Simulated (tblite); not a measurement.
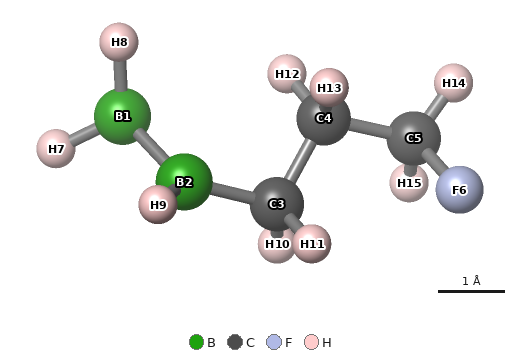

**Figure 1.** The input geometry (ball-and-stick view, seen at a tilt; atoms are numbered from 1 in the order of the input). Bond lengths as drawn: B–B 1.67 Å, B–C 1.56 Å, B–H 1.19 to 1.20 Å, C–C 1.51 to 1.52 Å, C–F 1.40 Å and C–H 1.08 to 1.14 Å.

## Geometry relaxation, with input and output: C$_{3}$H$_{9}$B$_{2}$F (part 1 of 2)

System: C$_{3}$H$_{9}$B$_{2}$F.
Method: GFN2-xTB geometry optimisation, gas phase (tblite 0.8.0).

It belongs to a series of runs on one base structure; here: H on C replaced by CH2F.

**Input file**
```
{"job": {"kind": "relax", "xc": "GFN2-xTB", "basis": "xTB"}, "charge": 0, "multiplicity": 1}
B      2.384300    -0.627900    -0.218300
B      1.492400     0.765900     0.002700
C      0.017700     0.762400    -0.493800
C     -0.675300    -0.399900     0.191600
C     -2.107600    -0.419000    -0.271300
F     -2.751600     0.783300     0.047200
H      3.354400    -0.480800    -0.896900
H      2.509100    -1.313700     0.757700
H      1.977200     1.678100     0.606500
H     -0.088300     0.700200    -1.585600
H     -0.466100     1.724400    -0.205800
H     -0.148500    -1.351200     0.042400
H     -0.653800    -0.153200     1.302500
H     -2.712300    -1.237500     0.090800
H     -2.136100    -0.423200    -1.403100
```

The first line tells a small driver script what to run in tblite; the rest is the geometry in Å.

Run on 1 CPU thread, shared host.

Command:
```bash
OMP_NUM_THREADS=1 python <driver script> task.json out
```

**Log**
```
step      E/eV     max force
  0    -493.79963    2.270
  1    -494.00802    1.789
  2    -494.13192    1.117
  3    -494.21305    0.617
  4    -494.25524    0.423
  5    -494.27460    0.457
  6    -494.29239    0.371
  7    -494.30769    0.383
  8    -494.32002    0.328
  9    -494.32991    0.265
 10    -494.33852    0.204
 11    -494.34395    0.182
 12    -494.34685    0.168
 13    -494.34912    0.148
 14    -494.35169    0.142
 15    -494.35403    0.122
 16    -494.35560    0.125
 17    -494.35657    0.082
 18    -494.35744    0.071
 19    -494.35840    0.078
 20    -494.35932    0.096
 21    -494.36003    0.083
 22    -494.36059    0.084
 23    -494.36117    0.080
 24    -494.36194    0.081
 25    -494.36294    0.107
 26    -494.36404    0.098
 27    -494.36506    0.087
 28    -494.36589    0.081
 29    -494.36665    0.071
 30    -494.36749    0.071
 31    -494.36834    0.072
 32    -494.36911    0.075
 33    -494.36978    0.058
 34    -494.37035    0.061
 35    -494.37087    0.054
 36    -494.37139    0.050
 37    -494.37191    0.054
 38    -494.37248    0.062
 39    -494.37318    0.077
 40    -494.37405    0.076
 41    -494.37500    0.069
 42    -494.37590    0.072
 43    -494.37683    0.110
 44    -494.37782    0.135
 45    -494.37895    0.144
 46    -494.38029    0.091
 47    -494.38225    0.074
 48    -494.38290    0.079
 49    -494.38467    0.094
 50    -494.38623    0.109
 51    -494.38810    0.108
 52    -494.38952    0.191
 53    -494.39029    0.177
 54    -494.39253    0.123
 55    -494.39401    0.089
 56    -494.39602    0.098
 57    -494.39750    0.123
 58    -494.39988    0.147
 59    -494.40295    0.142
 60    -494.40629    0.167
 61    -494.40883    0.164
 62    -494.41163    0.161
 63    -494.41468    0.113
 64    -494.41619    0.075
 65    -494.41707    0.068
 66    -494.41789    0.071
 67    -494.41855    0.058
 68    -494.41899    0.050
 69    -494.41933    0.050
 70    -494.41973    0.045
 71    -494.42035    0.053
 72    -494.42089    0.057
 73    -494.42149    0.064
 74    -494.42224    0.074
 75    -494.42318    0.086
 76    -494.42423    0.082
 77    -494.42551    0.071
 78    -494.42625    0.066
 79    -494.42695    0.063
 80    -494.42766    0.048
 81    -494.42818    0.070
 82    -494.42852    0.059
 83    -494.42906    0.100
 84    -494.42969    0.085
 85    -494.43075    0.079
 86    -494.43125    0.080
 87    -494.43247    0.064
 88    -494.43313    0.057
 89    -494.43388    0.044
 90    -494.43422    0.042
 91    -494.43458    0.049
 92    -494.43489    0.046
 93    -494.43521    0.041
 94    -494.43549    0.046
 95    -494.43576    0.046
 96    -494.43600    0.038
 97    -494.43626    0.035
 98    -494.43652    0.035
 99    -494.43677    0.036
100    -494.43699    0.029
101    -494.43719    0.033
102    -494.43740    0.038
103    -494.43764    0.048
104    -494.43787    0.052
105    -494.43812    0.044
106    -494.43838    0.036
107    -494.43860    0.034
108    -494.43880    0.036
109    -494.43903    0.033
110    -494.43928    0.029
111    -494.43954    0.046
112    -494.43976    0.030
113    -494.44006    0.038
114    -494.44035    0.038
115    -494.44063    0.041
116    -494.44103    0.043
117    -494.44145    0.040
118    -494.44194    0.049
119    -494.44253    0.054
120    -494.44318    0.063
121    -494.44383    0.059
122    -494.44435    0.058
123    -494.44420    0.132
124    -494.44491    0.040
125    -494.44505    0.035
126    -494.44527    0.033
127    -494.44540    0.029
128    -494.44562    0.028
129    -494.44578    0.024
130    -494.44589    0.022
131    -494.44597    0.019
132    -494.44603    0.018
133    -494.44609    0.015
134    -494.44611    0.016
135    -494.44614    0.010
```

**Trajectory as extended XYZ (Å, eV, eV/Å), 31 of the 136 frames kept, from step=0 to step=135**
```
15
Properties=species:S:1:pos:R:3:forces:R:3 step=0 energy=-493.79963
B     2.3843   -0.6279   -0.2183    1.1270   1.5230   1.2510
B     1.4924    0.7659    0.0027    1.0730  -0.8460  -0.1730
C     0.0177    0.7624   -0.4938   -0.1180   1.6020  -0.1140
C    -0.6753   -0.3999    0.1916   -0.2190   0.5550   1.5190
C    -2.1076   -0.4190   -0.2713   -0.4190   0.6210  -1.5460
F    -2.7516    0.7833    0.0472    0.2670  -0.7660   0.1650
H     3.3544   -0.4808   -0.8969   -0.4670  -0.6720  -0.0590
H     2.5091   -1.3137    0.7577   -0.1290  -0.1550  -0.7850
H     1.9772    1.6781    0.6065   -0.3160  -0.3420  -0.2970
H    -0.0883    0.7002   -1.5856    0.0980  -0.1780   0.2180
H    -0.4661    1.7244   -0.2058   -0.1580  -0.6800  -0.2180
H    -0.1485   -1.3512    0.0424   -0.4060   0.2460  -0.1140
H    -0.6538   -0.1532    1.3025   -0.1030  -0.5600  -1.0590
H    -2.7123   -1.2375    0.0908   -0.2310  -0.1620   0.3730
H    -2.1361   -0.4232   -1.4031    0.0020  -0.1860   0.8380
15
Properties=species:S:1:pos:R:3:forces:R:3 step=4 energy=-494.25524
B     2.4976   -0.5139   -0.1142    0.2840  -0.1150  -0.0210
B     1.5368    0.7443   -0.0117   -0.1800   0.3310   0.0500
C     0.0378    0.8087   -0.4859   -0.1970  -0.1500   0.0450
C    -0.6922   -0.3579    0.2030   -0.0110  -0.0420  -0.0170
C    -2.1218   -0.4121   -0.3013   -0.0070   0.0160   0.0910
F    -2.7564    0.7476    0.0633   -0.2950   0.1230   0.0300
H     3.3340   -0.5483   -0.9177    0.2690  -0.2400  -0.2210
H     2.5034   -1.3437    0.7011    0.1060  -0.2570   0.0970
H     1.9541    1.6539    0.5842    0.0640   0.3780   0.1430
H    -0.0778    0.6850   -1.5658    0.1240  -0.0130   0.0060
H    -0.4968    1.7184   -0.2138    0.0700   0.1020  -0.0510
H    -0.1951   -1.3112    0.0305   -0.0380  -0.0260  -0.2120
H    -0.6739   -0.1877    1.2780   -0.1730   0.0150   0.1130
H    -2.7171   -1.2334    0.1100    0.0750  -0.0460   0.0560
H    -2.1370   -0.4416   -1.3931   -0.0900  -0.0750  -0.1070
15
Properties=species:S:1:pos:R:3:forces:R:3 step=9 energy=-494.32991
B     2.5609   -0.5050   -0.1038   -0.1080   0.0290  -0.0610
B     1.5584    0.7827    0.0132    0.1350  -0.0630   0.0900
C     0.0350    0.8066   -0.4707    0.2540  -0.0230   0.0720
C    -0.7138   -0.3548    0.2062    0.0310   0.1130  -0.1560
C    -2.1465   -0.4030   -0.2992    0.0210  -0.0850   0.0710
F    -2.8152    0.7432    0.0632   -0.0540  -0.0630  -0.0450
H     3.3748   -0.6185   -0.9501   -0.1050  -0.0190   0.1230
H     2.5341   -1.3817    0.6895    0.0750   0.1640  -0.1240
H     1.9496    1.7327    0.5999   -0.0840  -0.0260  -0.1020
H    -0.0472    0.6755   -1.5568    0.0990  -0.0240   0.1220
H    -0.4904    1.7336   -0.2299    0.0530  -0.0370  -0.0070
H    -0.2195   -1.3052   -0.0176   -0.1360   0.1000   0.0530
H    -0.7163   -0.1989    1.2872   -0.0110  -0.0810  -0.0490
H    -2.7034   -1.2418    0.1283   -0.0630  -0.0170   0.0230
H    -2.1648   -0.4573   -1.3925   -0.1080   0.0320  -0.0090
15
Properties=species:S:1:pos:R:3:forces:R:3 step=14 energy=-494.35169
B     2.5654   -0.4956   -0.1108   -0.0050   0.0070   0.0250
B     1.5792    0.7891    0.0333    0.0330  -0.0330  -0.0030
C     0.0622    0.8035   -0.4532   -0.0650   0.0330  -0.0150
C    -0.7214   -0.3420    0.1960   -0.0840  -0.0840   0.0770
C    -2.1577   -0.4059   -0.2986   -0.0940   0.0510  -0.0760
F    -2.8494    0.7299    0.0575    0.0060  -0.0160   0.0130
H     3.3706   -0.6429   -0.9495   -0.0240   0.0590  -0.0870
H     2.5580   -1.3690    0.6728   -0.0070   0.0040   0.0780
H     1.9400    1.7608    0.5892    0.0510   0.0310  -0.0010
H    -0.0016    0.6667   -1.5355    0.1010  -0.0110  -0.0590
H    -0.4643    1.7334   -0.2331    0.0400   0.0360   0.0310
H    -0.2487   -1.2963   -0.0281    0.0310  -0.0940  -0.0200
H    -0.7313   -0.2160    1.2800    0.0050   0.0190   0.0120
H    -2.7058   -1.2479    0.1400    0.0350   0.0110  -0.0120
H    -2.1995   -0.4599   -1.3934   -0.0230  -0.0130   0.0370
15
Properties=species:S:1:pos:R:3:forces:R:3 step=18 energy=-494.35744
B     2.5671   -0.4928   -0.1092    0.0350  -0.0220   0.0220
B     1.5840    0.7895    0.0399   -0.0010   0.0100   0.0330
C     0.0648    0.7992   -0.4474    0.0490  -0.0270   0.0090
C    -0.7316   -0.3479    0.1947    0.0430   0.0290  -0.0490
C    -2.1701   -0.4039   -0.3030    0.0370  -0.0250   0.0430
F    -2.8631    0.7266    0.0592    0.0050   0.0210   0.0130
H     3.3582   -0.6363   -0.9646   -0.0510   0.0270  -0.0310
H     2.5657   -1.3600    0.6827    0.0250   0.0050   0.0350
H     1.9473    1.7704    0.5813    0.0360  -0.0020  -0.0180
H     0.0368    0.6624   -1.5333   -0.0260   0.0190   0.0210
H    -0.4456    1.7386   -0.2278   -0.0390  -0.0450  -0.0290
H    -0.2588   -1.3060   -0.0313   -0.0360   0.0210  -0.0020
H    -0.7358   -0.2200    1.2793   -0.0370  -0.0050  -0.0250
H    -2.7049   -1.2496    0.1414   -0.0430  -0.0190  -0.0110
H    -2.2185   -0.4622   -1.3952    0.0030   0.0110  -0.0120
15
Properties=species:S:1:pos:R:3:forces:R:3 step=22 energy=-494.36059
B     2.5744   -0.4933   -0.0998   -0.0450   0.0190   0.0140
B     1.5908    0.7887    0.0509   -0.0200   0.0140  -0.0040
C     0.0736    0.7948   -0.4439   -0.0350  -0.0020   0.0030
C    -0.7330   -0.3489    0.1888   -0.0250  -0.0260   0.0250
C    -2.1739   -0.4049   -0.3022   -0.0090   0.0150  -0.0360
F    -2.8657    0.7267    0.0641    0.0230  -0.0140   0.0090
H     3.3369   -0.6250   -0.9826   -0.0250  -0.0310   0.0180
H     2.5780   -1.3544    0.6985    0.0830  -0.0120  -0.0060
H     1.9624    1.7762    0.5724    0.0170   0.0190  -0.0060
H     0.0532    0.6637   -1.5302   -0.0060  -0.0100   0.0010
H    -0.4452    1.7310   -0.2310   -0.0050  -0.0090  -0.0020
H    -0.2700   -1.3107   -0.0348    0.0180  -0.0110  -0.0110
H    -0.7462   -0.2226    1.2730    0.0100  -0.0030   0.0090
H    -2.7124   -1.2527    0.1385    0.0160   0.0320  -0.0080
H    -2.2274   -0.4606   -1.3949    0.0040   0.0190  -0.0070
15
Properties=species:S:1:pos:R:3:forces:R:3 step=27 energy=-494.36506
B     2.5657   -0.4913   -0.0796    0.0510  -0.0380   0.0020
B     1.5889    0.7947    0.0668   -0.0100  -0.0240  -0.0030
C     0.0731    0.7865   -0.4366    0.0110   0.0260   0.0040
C    -0.7390   -0.3597    0.1854    0.0410   0.0250  -0.0240
C    -2.1780   -0.4017   -0.3109    0.0140   0.0010   0.0390
F    -2.8591    0.7280    0.0759   -0.0150   0.0520  -0.0180
H     3.2879   -0.6242   -0.9963   -0.0210  -0.0090  -0.0090
H     2.6415   -1.3492    0.7181    0.0120   0.0190   0.0200
H     1.9892    1.7923    0.5521   -0.0730  -0.0060  -0.0470
H     0.0696    0.6588   -1.5241    0.0020  -0.0280   0.0140
H    -0.4544    1.7186   -0.2350   -0.0220   0.0430   0.0310
H    -0.2773   -1.3216   -0.0431    0.0070   0.0050   0.0180
H    -0.7567   -0.2311    1.2694    0.0090  -0.0490   0.0020
H    -2.7196   -1.2460    0.1281   -0.0180  -0.0430  -0.0270
H    -2.2362   -0.4458   -1.4034    0.0100   0.0240  -0.0030
15
Properties=species:S:1:pos:R:3:forces:R:3 step=32 energy=-494.36911
B     2.5690   -0.4954   -0.0574   -0.0150   0.0130   0.0020
B     1.5849    0.7905    0.0793    0.0370  -0.0200  -0.0120
C     0.0725    0.7852   -0.4253   -0.0090  -0.0420   0.0190
C    -0.7407   -0.3657    0.1818   -0.0500  -0.0340   0.0450
C    -2.1808   -0.3952   -0.3141   -0.0170   0.0080  -0.0300
F    -2.8547    0.7385    0.0806    0.0070  -0.0350   0.0140
H     3.2338   -0.6304   -1.0157    0.0120  -0.0170  -0.0140
H     2.7120   -1.3379    0.7471   -0.0110   0.0370   0.0210
H     1.9879    1.8083    0.5132   -0.0160   0.0130  -0.0180
H     0.0877    0.6473   -1.5115   -0.0290   0.0420  -0.0050
H    -0.4635    1.7164   -0.2293    0.0420  -0.0300  -0.0050
H    -0.2813   -1.3281   -0.0485    0.0060   0.0080  -0.0450
H    -0.7611   -0.2576    1.2674    0.0060   0.0090   0.0370
H    -2.7293   -1.2465    0.1069    0.0030   0.0410  -0.0080
H    -2.2406   -0.4214   -1.4077    0.0340   0.0050  -0.0010
15
Properties=species:S:1:pos:R:3:forces:R:3 step=36 energy=-494.37139
B     2.5703   -0.4977   -0.0525    0.0300   0.0070  -0.0130
B     1.5853    0.7853    0.0784   -0.0100   0.0310  -0.0130
C     0.0704    0.7773   -0.4181    0.0150   0.0140  -0.0110
C    -0.7450   -0.3719    0.1879    0.0380   0.0070  -0.0290
C    -2.1811   -0.3915   -0.3169    0.0110  -0.0070   0.0170
F    -2.8522    0.7399    0.0837   -0.0160   0.0140   0.0130
H     3.2192   -0.6393   -1.0234   -0.0090  -0.0280   0.0320
H     2.7336   -1.3252    0.7644   -0.0120   0.0380  -0.0050
H     1.9772    1.8156    0.4926    0.0300  -0.0050  -0.0130
H     0.0817    0.6510   -1.5060   -0.0160  -0.0140   0.0010
H    -0.4588    1.7112   -0.2245    0.0010   0.0070   0.0500
H    -0.2801   -1.3276   -0.0581   -0.0310  -0.0350   0.0070
H    -0.7598   -0.2689    1.2750   -0.0180  -0.0130  -0.0170
H    -2.7349   -1.2414    0.0949   -0.0310  -0.0190  -0.0030
H    -2.2302   -0.4088   -1.4106    0.0180   0.0030  -0.0150
15
Properties=species:S:1:pos:R:3:forces:R:3 step=40 energy=-494.37405
B     2.5797   -0.4914   -0.0345   -0.0390   0.0120   0.0020
B     1.5896    0.7875    0.0814    0.0140   0.0060  -0.0270
C     0.0733    0.7674   -0.4038   -0.0340   0.0000   0.0200
C    -0.7484   -0.3851    0.1862   -0.0490  -0.0240   0.0050
C    -2.1849   -0.3857   -0.3230   -0.0100   0.0060  -0.0100
F    -2.8520    0.7431    0.0975    0.0320  -0.0160  -0.0330
H     3.1667   -0.6638   -1.0356    0.0570  -0.0350  -0.0220
H     2.7958   -1.2870    0.7984   -0.0080   0.0100   0.0310
H     1.9852    1.8348    0.4428    0.0460   0.0210  -0.0060
H     0.0860    0.6478   -1.4928   -0.0060   0.0220   0.0080
H    -0.4536    1.7009   -0.2006   -0.0220  -0.0090   0.0200
H    -0.2973   -1.3442   -0.0743   -0.0030   0.0000   0.0220
H    -0.7698   -0.2985    1.2752    0.0150  -0.0130  -0.0350
H    -2.7552   -1.2362    0.0698    0.0450   0.0070  -0.0400
H    -2.2194   -0.3816   -1.4198   -0.0370   0.0120   0.0650
15
Properties=species:S:1:pos:R:3:forces:R:3 step=45 energy=-494.37895
B     2.5840   -0.4854   -0.0411    0.0560  -0.0240  -0.0290
B     1.5962    0.7954    0.0474   -0.0430  -0.0090   0.0050
C     0.0629    0.7595   -0.3856    0.0340   0.0320   0.0060
C    -0.7534   -0.4055    0.1901    0.0830   0.0490  -0.0130
C    -2.1833   -0.3803   -0.3269    0.0270  -0.0100  -0.0150
F    -2.8404    0.7482    0.1011   -0.0300   0.0160   0.0490
H     3.1745   -0.7253   -1.0294   -0.0080   0.0000   0.0270
H     2.8086   -1.2224    0.8423   -0.0120  -0.0110   0.0300
H     1.9990    1.8502    0.3878    0.0100  -0.0280  -0.0570
H     0.0436    0.6690   -1.4787    0.0290   0.0380   0.0390
H    -0.4568    1.6879   -0.1440   -0.0560  -0.0150   0.0030
H    -0.3104   -1.3646   -0.0833    0.0230   0.0160  -0.0110
H    -0.7666   -0.3338    1.2777   -0.0220  -0.0120   0.0470
H    -2.7649   -1.2355    0.0279   -0.0330  -0.0350   0.0530
H    -2.1974   -0.3494   -1.4183   -0.0570  -0.0060  -0.1320
15
Properties=species:S:1:pos:R:3:forces:R:3 step=50 energy=-494.38623
B     2.6046   -0.4811   -0.0248   -0.0770   0.0100   0.0760
B     1.6052    0.7987    0.0293    0.0040  -0.0540  -0.0010
C     0.0608    0.7548   -0.3423   -0.0080   0.0000  -0.0140
C    -0.7589   -0.4268    0.1853   -0.0440  -0.0250  -0.0260
C    -2.1868   -0.3728   -0.3478   -0.0440   0.0000   0.0250
F    -2.8368    0.7445    0.1249   -0.0080   0.0170   0.0150
H     3.1271   -0.8058   -1.0240    0.0260  -0.0050  -0.0020
H     2.8879   -1.1318    0.9099    0.0070  -0.0040  -0.0110
H     2.0298    1.8725    0.2631    0.0110   0.0020  -0.0410
H     0.0463    0.7015   -1.4379   -0.0010   0.0550  -0.0150
H    -0.4774    1.6660   -0.0749    0.0430   0.0260   0.0150
H    -0.3257   -1.3829   -0.1101    0.0720   0.0080  -0.0630
H    -0.7849   -0.3986    1.2770   -0.0430   0.0310  -0.0310
H    -2.7827   -1.2306   -0.0183    0.0230  -0.0340   0.0020
H    -2.2130   -0.2998   -1.4428    0.0380  -0.0260   0.0710
15
Properties=species:S:1:pos:R:3:forces:R:3 step=54 energy=-494.39253
B     2.6069   -0.4842   -0.0048   -0.0200  -0.0010   0.0290
B     1.6044    0.7895    0.0030   -0.0300   0.0150  -0.0160
C     0.0502    0.7521   -0.3074    0.0210   0.0150  -0.0300
C    -0.7639   -0.4506    0.1772    0.0140   0.0420  -0.0120
C    -2.1873   -0.3680   -0.3584   -0.0370  -0.0220   0.0220
F    -2.8281    0.7386    0.1500   -0.0020   0.0450   0.0150
H     3.0951   -0.8826   -0.9969   -0.0080   0.0070   0.0320
H     2.9483   -1.0421    0.9671    0.0210  -0.0500   0.0260
H     2.0442    1.8755    0.1300    0.0230   0.0010  -0.0220
H     0.0250    0.7493   -1.4053   -0.0290   0.0540  -0.0150
H    -0.4835    1.6534    0.0023    0.0670   0.0080   0.0130
H    -0.3128   -1.3904   -0.1474   -0.0350   0.0320  -0.0350
H    -0.8051   -0.4518    1.2676    0.0220  -0.0050   0.0110
H    -2.7980   -1.2245   -0.0629    0.0050  -0.1220   0.0110
H    -2.1999   -0.2562   -1.4473   -0.0110  -0.0190  -0.0300
15
Properties=species:S:1:pos:R:3:forces:R:3 step=58 energy=-494.39988
B     2.6046   -0.4907    0.0193    0.0390  -0.0460   0.0630
B     1.6022    0.7815   -0.0294    0.0830   0.0160   0.0000
C     0.0434    0.7630   -0.2847   -0.0080   0.0450  -0.0250
C    -0.7685   -0.4555    0.1611   -0.0020   0.0020   0.0060
C    -2.1980   -0.3745   -0.3628    0.0490  -0.0030  -0.0450
F    -2.8281    0.7278    0.1751   -0.0420  -0.1360  -0.0360
H     3.0899   -0.9485   -0.9488   -0.0450   0.0190   0.0180
H     2.9762   -0.9818    1.0184   -0.0080  -0.0140   0.0070
H     2.0702    1.8651   -0.0004   -0.0170  -0.0210   0.0020
H     0.0037    0.8279   -1.3811   -0.0980  -0.0020  -0.0070
H    -0.4691    1.6539    0.0804    0.0220   0.0500   0.0180
H    -0.3030   -1.3759   -0.1951   -0.0710  -0.0130  -0.0080
H    -0.8203   -0.4923    1.2517    0.1110  -0.0010  -0.0170
H    -2.7965   -1.2531   -0.0862    0.0510   0.1170   0.0040
H    -2.2112   -0.2388   -1.4507   -0.0630  -0.0150   0.0210
15
Properties=species:S:1:pos:R:3:forces:R:3 step=63 energy=-494.41468
B     2.6005   -0.5074    0.0691    0.0050   0.0300   0.0490
B     1.6121    0.7708   -0.0725   -0.0510   0.0400   0.0130
C     0.0400    0.7918   -0.2851    0.0030  -0.0170  -0.0420
C    -0.7613   -0.4467    0.1383    0.0330   0.0210  -0.0440
C    -2.1953   -0.3853   -0.3691   -0.0280   0.0370   0.0350
F    -2.8533    0.6822    0.1940   -0.0750   0.0740   0.0060
H     3.0792   -1.0011   -0.8821   -0.0130  -0.0410  -0.0160
H     2.9844   -0.9521    1.0865   -0.0460   0.0230  -0.0260
H     2.0993    1.8456   -0.1271    0.0030  -0.0350   0.0030
H    -0.0853    0.9284   -1.3701    0.0090  -0.0090   0.0890
H    -0.4224    1.6757    0.1675    0.0190  -0.1080  -0.0280
H    -0.3141   -1.3588   -0.2594    0.0770   0.0170   0.0020
H    -0.7806   -0.5205    1.2284    0.0340   0.0060  -0.0540
H    -2.7728   -1.2742   -0.0978    0.0240  -0.0650   0.0290
H    -2.2347   -0.2403   -1.4539    0.0050   0.0270  -0.0170
```

Timing: the GFN2-xTB geometry optimisation behind this (15 atoms in its input) took 0.92 s (wall time) on one thread of Arm Neoverse N1, with a peak memory of 0.18 GiB. The machine was shared with other jobs, which can slow a run.
